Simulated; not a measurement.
Consider K2TcCl6 (started from the K2PtCl6 type) (Fm-3m).

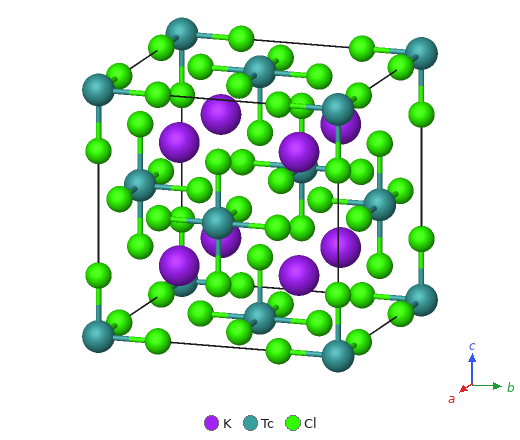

The structure (potassium purple, technetium teal, chlorine green). Some periodic images of atoms are drawn too.

The structure was built from a prototype and need not be the compound's stable phase.

```cif
data_structure
_symmetry_space_group_name_H-M 'P 1'
_symmetry_Int_Tables_number 1
_cell_length_a 6.5932
_cell_length_b 6.5932
_cell_length_c 6.5932
_cell_angle_alpha 60.000
_cell_angle_beta 60.000
_cell_angle_gamma 60.000
_cell_volume 202.66
loop_
_atom_site_label
_atom_site_type_symbol
_atom_site_fract_x
_atom_site_fract_y
_atom_site_fract_z
_atom_site_occupancy
K1 K 0.25000 0.25000 0.25000 1
K2 K 0.75000 0.75000 0.75000 1
Tc3 Tc 0.00000 0.00000 0.00000 1
Cl4 Cl 0.24772 0.24772 0.75228 1
Cl5 Cl 0.75228 0.75228 0.24772 1
Cl6 Cl 0.24772 0.75228 0.24772 1
Cl7 Cl 0.75228 0.24772 0.75228 1
Cl8 Cl 0.75228 0.24772 0.24772 1
Cl9 Cl 0.24772 0.75228 0.75228 1
```

The structure was relaxed with LDA. The structure type comes from a generator and need not be one that this composition takes. The structure was generated from a model, not taken from a measurement. The runs that relaxed it are not among those shown. The program's search for lower electronic states was switched off, so nothing shows that the state found is the lowest. PAW set soft_2, made with PBE.

A constrained-RPA run (non-magnetic LDA; Tc d + anion p, bands v20 to c3, 2×2×2 mesh, medium accuracy) builds 23 functions on bands 9.4 eV wide, with 39.0 electrons in the window. The bare on-site interaction is 15.0 eV and the bare J 0.56 eV.

Estimate U, U′ and J.

On the Tc d shell, U = 6.58 eV (44 % of the bare value), U′ = 5.70 eV, J = 0.43 eV.

The parent state is non-magnetic and the interaction static (zero frequency); U depends on the window and the orbitals, so it belongs to this model alone. A window that holds the anion p bands defines a model with explicit ligands; its U belongs to that model and is not the U of DFT+U. Coarse meshes can leave U off its limit, most where the target bands are metallic.

Cost of the run (SCF and constrained RPA, LDA, K2TcCl6, 9 atoms, k-mesh 4×4×4, cutoff 500 eV, screening k-mesh 2×2×2): 2.5 min of wall time on 4 threads of Arm Neoverse V2, shared host.

[Paths, hosts, dates, memory and timing lines, banners, echoed tables and standing remarks are left out of the program output.]

[Logs are printed without paths, hosts, clocks, repeated set-up lines and the standing remarks that a program may print on its own settings, such as how far it seeks lower states.]

[Runs of the session that timed out or met a known fault of the program may be left out.]

[Hosts, paths, dates, database ids (printed as entryN), source tags and the programs' standing remarks are cut or masked in the printed files.]
